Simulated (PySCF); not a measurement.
Run report: BH$_{2}$F, spin–spin coupling calculation

BH$_{2}$F, computed with M06-2X/aug-cc-pVDZ indirect spin-spin coupling, non-relativistic, gas phase (PySCF 2.14.0).

The run did not end well. The geometry comes from this level: GFN2-xTB.

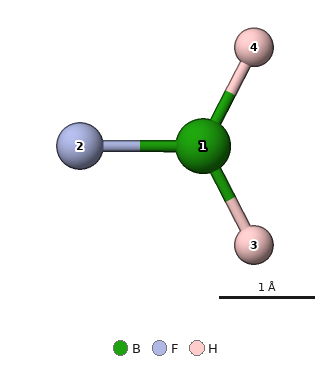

Fig. 1: The input geometry (ball-and-stick view, seen on its broad side; atoms are numbered from 1 in the order of the input).

## Input file
```
{"job": {"kind": "j", "xc": "M06-2X", "basis": "aug-cc-pVDZ", "scf": {"diis": false, "max_cycle": 69}}, "charge": 0, "multiplicity": 1}
B     -0.053832     0.009447     0.014431
F      1.236708    -0.181045    -0.030330
H     -0.473279     0.977839    -0.494812
H     -0.699363    -0.801468     0.561014
```

The first line tells a small driver script what to run in PySCF; the rest is the geometry in Å.

Hardware: 1 CPU thread, shared host.

Run as:
```bash
OMP_NUM_THREADS=1 python <driver script> task.json out
```

## The program's output
```
final grid: 33560 points
cycle   1  E = -125.8618512413  dE =  3.936e-02  |g| = 3.573e-01  |ddm| = 4.892e+00
cycle   2  E = -125.8580568884  dE =  3.794e-03  |g| = 4.284e-01  |ddm| = 1.090e+00
cycle   3  E = -125.8504202948  dE =  7.637e-03  |g| = 4.880e-01  |ddm| = 1.041e+00
cycle   4  E = -125.8298667854  dE =  2.055e-02  |g| = 6.061e-01  |ddm| = 1.186e+00
cycle   5  E = -125.8156523436  dE =  1.421e-02  |g| = 6.845e-01  |ddm| = 1.406e+00
cycle   6  E = -125.7689977537  dE =  4.665e-02  |g| = 8.683e-01  |ddm| = 1.651e+00
cycle   7  E = -125.7453137358  dE =  2.368e-02  |g| = 9.643e-01  |ddm| = 1.987e+00
cycle   8  E = -125.6305262301  dE =  1.148e-01  |g| = 1.270e+00  |ddm| = 2.341e+00
cycle   9  E = -125.5957959363  dE =  3.473e-02  |g| = 1.376e+00  |ddm| = 2.859e+00
cycle  10  E = -125.2705632823  dE =  3.252e-01  |g| = 1.931e+00  |ddm| = 3.384e+00
[... 49 cycles left out ...]
cycle  60  E = -101.4665349078  dE =  7.604e+00  |g| = 4.875e+00  |ddm| = 3.724e+01
cycle  61  E = -109.0701198987  dE = -7.604e+00  |g| = 6.090e+00  |ddm| = 3.724e+01
cycle  62  E = -101.4665349078  dE =  7.604e+00  |g| = 4.875e+00  |ddm| = 3.724e+01
cycle  63  E = -109.0701198987  dE = -7.604e+00  |g| = 6.090e+00  |ddm| = 3.724e+01
cycle  64  E = -101.4665349078  dE =  7.604e+00  |g| = 4.875e+00  |ddm| = 3.724e+01
cycle  65  E = -109.0701198987  dE = -7.604e+00  |g| = 6.090e+00  |ddm| = 3.724e+01
cycle  66  E = -101.4665349078  dE =  7.604e+00  |g| = 4.875e+00  |ddm| = 3.724e+01
cycle  67  E = -109.0701198987  dE = -7.604e+00  |g| = 6.090e+00  |ddm| = 3.724e+01
cycle  68  E = -101.4665349078  dE =  7.604e+00  |g| = 4.875e+00  |ddm| = 3.724e+01
cycle  69  E = -109.0701198987  dE = -7.604e+00  |g| = 6.090e+00  |ddm| = 3.724e+01
SCF not converged, last energy = -109.0701198987
```

## Outcome

```json
{"quantity": "outcome", "value": "not converged"}
{"quantity": "total energy", "value": "−109.070120 hartree"}
{"quantity": "HOMO", "value": "−36.32 eV"}
{"quantity": "LUMO", "value": "−36.12 eV"}
{"quantity": "dipole moment", "value": "47.36 D"}
{"quantity": "wall time", "value": "7.2 s"}
{"quantity": "peak memory", "value": "0.32 GiB"}
```

Some settings of this run were drawn to be unusual or wrong. The run did not converge. At least one of its steps failed, so the values that rest on that step are not results.

Hardware used: one thread of Arm Neoverse V1. The machine was shared with other jobs.
